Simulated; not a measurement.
**Single-point calculation of Mo**

The run: single-point calculation of Mo (P6₃/mmc, 2 atoms in the cell). Method and program: DFT, LDA, all-electron LAPW.

The structure was built on a prototype by a generator; it need not be a known phase.

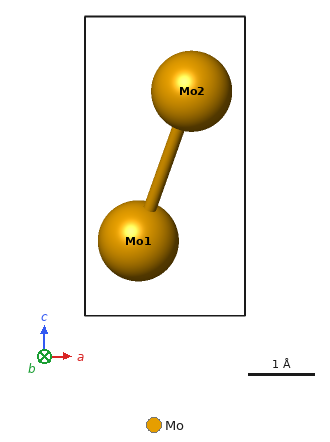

*The input geometry (ball-and-stick view of the cell of the calculation, along the b axis; atoms are numbered from 1 in the order of the input). An atom can appear more than once, as a periodic image.*

Near neighbours in the periodic cell (some may lie outside the picture): Mo has 12 Mo at 2.81 to 2.83 Å.

Input:
```yaml
crystal:
  lattice:
    - [2.8252342238, 0.0, 0.0]
    - [-1.4126171119, 2.4467246095, 0.0]
    - [0.0, 0.0, 4.5768794426]
  atoms:
    - { symbol: Mo, position: [0.3333333333, 0.6666666667, 0.25] }
    - { symbol: Mo, position: [0.6666666667, 0.3333333333, 0.75] }
  symmetry: { detect: false }
kpoints:
  mp_grid: { grid: [15, 15, 9] }
scf:
  occupations: { method: fermi_dirac, width: 0.05 }
hamiltonian:
  xc: lda
  pseudopotentials: { kind: all_electron, lapw: { basis_error: 0.001 } }
output:
  forces: true
  stress: true
  eigenvalues: true
  populations: true
```

Hardware: 1 thread of Arm Neoverse V2, 112 GiB of memory available, shared host.

Launch command:
```bash
dft run input.yaml --threads 1 --pin off --max-ram 2048MiB --backend cpu --events-out ev --progress --plain --runs-dir out
```

The program's output:
```
Mo: projections on atomic orbitals take those of the free atom 1s2 2s2 2p6 3s2 3p6 3d10 4s2 4p6 4d5 5s1, of charge +0.00 (hamiltonian.pseudopotentials.projection_atoms)
LAPW: plane waves up to 7.866 Å⁻¹, error target 1.0e-3 eV per atom; small_component_spin mean_spin; Mo in spheres of 1.405 Å, 30 of its electrons in bands, Dirac shells [] (how accurate: hamiltonian.pseudopotentials.lapw.basis_error, Limitations)
Engine: dft, aarch64-unknown-linux-gnu
Pseudopotentials: kind: all_electron
Pseudopotential: Mo, LAPW, valence charge 30, lapw/all_electron/scalar/gaussian/Mo, Koelling and Harmon's equation, gaussian nucleus
Functional definition: SPW92
  exchange = slater_x
  correlation = pw_c
name one with --spill-dir DIR, on a local disk that has 457.5 MiB free on top of a fifth of its size, which is kept free (a 1 TiB disk: 205.25 GiB free)
with nothing else changed it takes a maximum of at least 2.24 GiB, with nothing to spare, and 2.46 GiB leaves up to a tenth: --max-ram 2.46GiB where that set the maximum, else more of the term that did, and with no share typed, where 2.46 GiB is over 0.88 of the host's memory or its container's limit, a share of 0.88 or more that holds the maximum too (--max-ram-frac F), where one does; The budget is ten elevenths of this run's memory maximum, which was set by `override`, `--max-ram`. Only more of that lifts it, as far as the next of its terms, where there is one: `probe`, the memory found free on the host or within its container's limit (plus what this process already holds); `hard-limit-fraction`, `--max-ram-frac`'s share of the host's memory or its container's limit, at most the whole. Or run on fewer --threads (every phase holds memory for each worker), or reduce the deck (k-points, bands, cutoff, basis.xc_grid; a resume cannot: its deck is fixed); --dry-run prints the memory plan (there is none under scf.eigensolver.kind: dense, nor of a phonons: deck that is refused for the q-mesh of its integrals; under relax.cell it leaves out what runs after the relaxation; the manual's page Python interface lists what else it leaves out, under The engine at run.memory_plan())
```

Outcome:

```tsv
quantity	value
outcome	refused by the program
space group (tolerance 0.01 Å)	P6₃/mmc (194)
```

Settings chosen away from the usual ones: crystal.symmetry = {"detect": false}, kpoints.mp_grid.grid = [15, 15, 9]. The program refused the input: “memory limit exceeded: the `scf loop` phase needs 2.23 GiB against the run's memory maximum of 2.00 GiB; largest carriers: full-potential states 0.97 GiB, full-potential basis 0.50 GiB, wavefunctions 0.36 GiB, unmodelled-tail allowance 0.28 GiB, full-potential band sums 0.08 GiB; a smaller basis.ecutwfc or, where none is typed, a larger hamiltonian.pseudopotentials.lapw.basis_error lowers the `full-potential` rows, and so do fewer k-points and bands; a later phase of this entry needs more than this one
”

Cost: the run behind this (2 atoms in its input) lasted 0.4 s of wall time on one thread of Arm Neoverse V2. The machine was shared with other jobs. The program was a development build.
